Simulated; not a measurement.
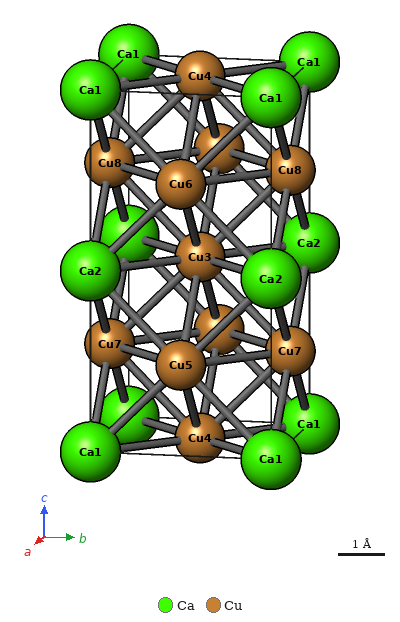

Figure 1. The structure as given in the input (ball-and-stick view of the cell of the calculation, seen slightly off an axis; atoms are numbered from 1 in the order of the input). Near neighbours in the crystal (not all of them lie inside the picture): Ca has 12 Cu at 2.88 Å; Cu has 4 Ca at 2.88 Å and 8 Cu at 2.88 Å.

Single-point calculation of CaCu$_{3}$

CaCu$_{3}$ (Pm-3m, 8 atoms in the cell), computed with DFT PBE, scalar-relativistic, plane waves, PAW, no spin polarisation.

The structure was made by swapping elements on the sites of another compound; it need not be a known phase. It belongs to a series of runs on one base structure; here: Cu3Au (L1_2) type (Pm-3m, No. 221); cell x2. Figures and captions count atoms from 1; the log counts them from 0 in places.

### The input
```yaml
crystal:
  lattice:
    - [0.0, 4.0662997736, 0.0]
    - [0.0, 0.0, 4.0662997736]
    - [8.1325995472, 0.0, 0.0]
  atoms:
    - { symbol: Ca, position: [1.0, 0.0, 0.0] }
    - { symbol: Ca, position: [1.0, 0.0, 0.5] }
    - { symbol: Cu, position: [0.5, 0.5, 0.5] }
    - { symbol: Cu, position: [0.5, 0.5, 0.0] }
    - { symbol: Cu, position: [0.0, 0.5, 0.25] }
    - { symbol: Cu, position: [0.0, 0.5, 0.75] }
    - { symbol: Cu, position: [0.5, 0.0, 0.25] }
    - { symbol: Cu, position: [0.5, 1.0, 0.75] }
basis:
  ecutwfc: 420
kpoints:
  mp_grid: { grid: [6, 6, 4] }
hamiltonian:
  xc: pbe
scf:
  occupations: { method: gaussian, width: 0.1 }
output:
  forces: true
  stress: true
  eigenvalues: true
```

Run as:
```bash
dft run input.yaml --threads 1 --pin off --max-ram 2560MiB --backend cpu --events-out ev --progress --plain --runs-dir out
```

### Output
```
Engine: dft, aarch64-unknown-linux-gnu
Pseudopotentials: kind: paw
Pseudopotential: Ca, paw, valence charge 10, recommended cutoff 420 eV (normal), Ca.paw
Pseudopotential: Cu, paw, valence charge 19, recommended cutoff 420 eV (normal), Cu.paw
Functional definition: PBE
  parameter kappa = 0.804
  parameter beta = 0.06672455060314922
  exchange = pbe_x(kappa = kappa, mu = beta*pi^2/3)
  correlation = pbe_c(beta = beta)
Crystal: 8 atoms, lattice volume = 134.471 Å³
Basis set: ecut = 420 eV, 2635 PW (Γ), exchange–correlation on 60×60×120 points (8 copies of the dense FFT grid, shifted against one another)
Bands: 81, of which v1, the nominal top of the filled ones, is band 67 counted from 1 (66 counted from 0)
Symmetry: 32 space group operations
Space group: Pm-3m (ITA 221), of the structure as read, at distance tolerance 5.1e-5 Å
k-points: 30 of 144
Non-local potential: Ca, projectors of the file, l = 0: 3, l = 1: 2, l = 2: 2
Non-local potential: Cu, projectors of the file, l = 0: 3, l = 1: 2, l = 2: 3, l = 3: 1
PAW form: soft (Blöchl's): semilocal exchange-correlation on the pseudo side does not see the compensation charge
PAW one-centre angular grid: Ca, 110 points (default); XC on 64 Gauss nodes
PAW one-centre angular grid: Cu, 590 points (default); XC on 64 Gauss nodes
Initial density: superposition of atomic densities (neutral atoms: chi_scale 0, normalization atom), corrected by the library's trained network
Initial wavefunctions: pseudopotential atomic-orbital guess
Functional: x = pbe(κ = 0.804, μ = 0.2195149727645171), c = pbe(β = 0.06672455060314922)
SCF iter   1: F=—  HF=-43383.478674 eV  |F-HF|=—  |Δ(HF+E_count)|=         —  Δρ=1.48e-3  dr2=2.26e-3  ethr=1.77e-3  ⟨swp⟩=6.5  Hψ=9766  notcnv=0  defer=22
preconditioner: auto → Kerker (q_TF=auto, 2.727 Å⁻¹)  [metal: Δε(μ)=0.047 eV  Ē_g=9.023 eV  σ=0.100 eV  W_gap=0.25  n_scr=46 (ndim 8)  ℏωp=29.0 eV  f_vac=0.000  D(μ)=3.99/eV (n_scr^D=28)]
SCF iter   2: F=—  HF=-43383.478978 eV  |F-HF|=—  |Δ(HF+E_count)|=   3.04e-4  Δρ=1.83e-3  dr2=3.01e-3  ethr=1.69e-6  ⟨swp⟩=2.0  Hψ=4122  notcnv=0  defer=25
SCF iter   3: F=—  HF=-43383.478645 eV  |F-HF|=—  |Δ(HF+E_count)|=   3.34e-4  Δρ=5.66e-4  dr2=3.42e-4  ethr=1.69e-6  ⟨swp⟩=2.0  Hψ=2886  notcnv=0  defer=25
SCF iter   4: F=—  HF=-43383.478544 eV  |F-HF|=—  |Δ(HF+E_count)|=   1.01e-4  Δρ=2.33e-4  dr2=6.82e-5  ethr=2.56e-7  ⟨swp⟩=2.0  Hψ=3668  notcnv=0  defer=25
SCF iter   5: F=—  HF=-43383.478602 eV  |F-HF|=—  |Δ(HF+E_count)|=   5.82e-5  Δρ=1.04e-4  dr2=8.96e-6  ethr=5.09e-8  ⟨swp⟩=2.0  Hψ=3066  notcnv=0  defer=25
SCF iter   6: F=—  HF=-43383.478608 eV  |F-HF|=—  |Δ(HF+E_count)|=   6.53e-6  Δρ=7.20e-5  dr2=6.04e-6  ethr=6.69e-9  ⟨swp⟩=2.0  Hψ=3262  notcnv=0  defer=25
SCF iter   7: F=—  HF=-43383.478608 eV  |F-HF|=—  |Δ(HF+E_count)|=   3.04e-7  Δρ=5.50e-5  dr2=3.81e-6  ethr=4.51e-9  ⟨swp⟩=1.0  Hψ=2213  notcnv=0  defer=25
SCF iter   8: F=—  HF=-43383.478608 eV  |F-HF|=—  |Δ(HF+E_count)|=   3.00e-7  Δρ=4.08e-5  dr2=2.23e-6  ethr=2.84e-9  ⟨swp⟩=1.0  Hψ=2213  notcnv=0  defer=25
SCF iter   9: F=-43383.478607 eV  HF=-43383.478607 eV  |F-HF|=4.38e-8  |Δ(HF+E_count)|=   4.39e-7  Δρ=5.78e-6  dr2=6.07e-8  ethr=7.46e-11  ⟨swp⟩=7.7  Hψ=10993  notcnv=0
SCF 1 converged in 9 iterations: F = -43383.478607 eV  dr2 = 6.07e-8
  greatest PAW one-centre occupation: 1.000 electrons in one spin orbital (limit 2), on the Cu atom at site 3 (counted from 0), in its partial waves of l = 0
SCF converged after 9 iterations
Free energy (F): -43383.478607 eV
Harris-Foulkes:  -43383.478607 eV  (|F-HF|=4.38e-8)
Internal energy: -43383.458569 eV  (E = F + TS)
E sigma→0 (E₀):  -43383.468588 eV
Entropy (-TS):   -0.020039 eV (-2.505 meV/atom)
Fermi energy:    11.882169 eV
--- Per-component energies (eV) ---
  E_band       = -2892.296235
  E_kinetic    = 2357.853451
  E_local      = -30165.900129  (includes V_loc(G=0)·N_el)
  E_nonlocal   = 2479.338599
  E_hartree    = 13166.136099
  E_xc         = -806.366398
  E_vxc        = -1028.174063  (∫ρ·V_xc dr)
  E_paw        = -11708.618282  (= ΣΔE_a)
  E_vpaw       = -2867.648052  (= ΣTr[D̂ρ^β])
  E_aug_tail   = 0.001393  (compensation charges beyond the density's cutoff)
  E_ewald      = -18705.903301
  E_smearing   = -0.020039  (= −TS)
  E_closure    = -0.000000  (closes the sum)
  Σ components = -43383.478607   (vs F -43383.478607, Δ=0.00e0)
--- Forces (eV/Å), atoms counted from 1 ---
  atom   1  Ca     0.00000000     0.00000000     0.00000000
  atom   2  Ca     0.00000000    -0.00000000    -0.00000000
  atom   3  Cu    -0.00000000    -0.00000000    -0.00000000
  atom   4  Cu     0.00000000     0.00000000    -0.00000000
  atom   5  Cu     0.00000000     0.00000000     0.00000000
  atom   6  Cu     0.00000000     0.00000000     0.00000000
  atom   7  Cu     0.00000000     0.00000000     0.00000000
  atom   8  Cu     0.00000000     0.00000000     0.00000000
  max |Σ_I F_I| component: 5.36e-29 eV/Å
--- Stress (GPa, compression-positive) ---
        0.353765       0.000000       0.000000
        0.000000      -0.205533       0.000000
        0.000000       0.000000      -0.205533
  P = ⅓ Tr σ = -0.0191 GPa (-0.191 kbar)
--- Band table (eV; the first three rows and the last of 30) ---
  k-point 0: bands = ["-100.6796", "-100.6791", "-100.6777", "-100.6776", "-100.6769", "-100.6765", "-58.0958", "-58.0958", "-58.0946", "-58.0946", "-58.0945", "-58.0939", "-58.0939", "-58.0939", "-58.0930", "-58.0930", "-58.0919", "-58.0918", "-57.9767", "-57.9767", "-57.9765", "-57.9765", "-57.9706", "-57.9700", "-28.4425", "-28.4383", "-9.6047", "-9.5224", "-9.5224", "-9.5199", "-9.5197", "-9.5197", "4.7260", "6.7614", "7.3027", "7.9975", "7.9986", "8.2248", "8.3627", "8.3643", "8.3643", "8.5059", "8.6216", "8.6360", "8.8409", "8.8409", "8.9527", "9.0320", "9.0320", "9.1990", "9.2012", "9.2012", "9.2410", "9.3905", "9.3905", "9.3949", "9.4753", "9.6653", "9.6680", "9.6950", "9.7517", "9.9608", "9.9613", "9.9624", "9.9624", "13.5180", "13.5190", "13.6015", "13.6015", "13.6589", "13.6589", "13.6596", "13.7537", "16.6193", "16.6233", "16.7299", "16.7692", "16.7709", "16.7709", "17.6439", "17.6439"]
  k-point 1: bands = ["-100.6795", "-100.6792", "-100.6777", "-100.6777", "-100.6769", "-100.6766", "-58.0957", "-58.0957", "-58.0949", "-58.0949", "-58.0944", "-58.0940", "-58.0936", "-58.0936", "-58.0930", "-58.0930", "-58.0919", "-58.0918", "-57.9767", "-57.9767", "-57.9765", "-57.9765", "-57.9705", "-57.9701", "-28.4419", "-28.4389", "-9.5924", "-9.5324", "-9.5220", "-9.5220", "-9.5201", "-9.5201", "4.8867", "6.0803", "7.8306", "8.0251", "8.0691", "8.2617", "8.3902", "8.4011", "8.4011", "8.4649", "8.5051", "8.5646", "8.6825", "8.6825", "9.0078", "9.1734", "9.1822", "9.1822", "9.2127", "9.2127", "9.3971", "9.4298", "9.4298", "9.4812", "9.6367", "9.6671", "9.6914", "9.6961", "9.7214", "9.8666", "9.8666", "9.9609", "9.9612", "12.1693", "13.5413", "13.6423", "13.6423", "13.6896", "13.6896", "13.7029", "14.6912", "16.2232", "16.7357", "16.7618", "16.7618", "16.7635", "16.9623", "17.3271", "17.3271"]
  k-point 2: bands = ["-100.6794", "-100.6794", "-100.6777", "-100.6777", "-100.6767", "-100.6767", "-58.0953", "-58.0953", "-58.0953", "-58.0953", "-58.0942", "-58.0942", "-58.0933", "-58.0933", "-58.0933", "-58.0933", "-58.0919", "-58.0919", "-57.9766", "-57.9766", "-57.9766", "-57.9766", "-57.9703", "-57.9703", "-28.4404", "-28.4404", "-9.5625", "-9.5625", "-9.5211", "-9.5211", "-9.5211", "-9.5211", "5.3547", "5.3547", "8.0454", "8.0454", "8.2625", "8.2625", "8.3599", "8.3599", "8.4657", "8.4657", "8.5099", "8.5099", "8.5099", "8.5099", "9.1024", "9.1024", "9.2330", "9.2330", "9.2330", "9.2330", "9.5473", "9.5473", "9.6180", "9.6180", "9.6365", "9.6365", "9.6365", "9.6365", "9.6846", "9.6846", "9.9611", "9.9611", "10.7249", "10.7249", "13.6094", "13.6094", "13.7023", "13.7023", "13.7023", "13.7023", "15.5056", "15.5056", "16.7497", "16.7497", "16.9066", "16.9066", "16.9066", "16.9066", "17.8780"]
  k-point 29: bands = ["-100.6784", "-100.6784", "-100.6784", "-100.6784", "-100.6769", "-100.6769", "-58.1007", "-58.1007", "-58.0988", "-58.0988", "-58.0988", "-58.0988", "-58.0887", "-58.0887", "-58.0887", "-58.0887", "-58.0866", "-58.0866", "-57.9870", "-57.9870", "-57.9702", "-57.9702", "-57.9677", "-57.9677", "-28.4333", "-28.4333", "-9.5856", "-9.5856", "-9.5856", "-9.5856", "-9.5452", "-9.5452", "7.9406", "7.9406", "7.9817", "7.9817", "7.9817", "7.9817", "8.3993", "8.3993", "8.9074", "8.9074", "8.9074", "8.9074", "9.0496", "9.0496", "9.1965", "9.1965", "9.2014", "9.2014", "9.2896", "9.2896", "9.2896", "9.2896", "9.3554", "9.3554", "9.5160", "9.5160", "9.5160", "9.5160", "9.6732", "9.6732", "9.7192", "9.7192", "11.2327", "11.2327", "11.2327", "11.2327", "11.2672", "11.2672", "13.6256", "13.6256", "13.6256", "13.6256", "14.4684", "14.4684", "17.0397", "17.0397", "17.3444", "17.3444", "19.3286"]
```

### Summary

| quantity | value |
| --- | --- |
| outcome | converged |
| space group (tolerance 0.01 Å) | Pm-3m (221) |
| electrons treated | 134 |
| free energy | −43383.4786 eV |
| Fermi energy | 11.882 eV |
| gap on the k-point mesh | none (metallic) |
| pressure | −0.02 GPa |
| largest force (length of the vector) | under 0.001 eV/Å |
| hardware | 1 thread of Arm Neoverse V2, 24 GiB of memory available, shared host |
| wall time | 19 s |
| peak memory | 0.52 GiB |
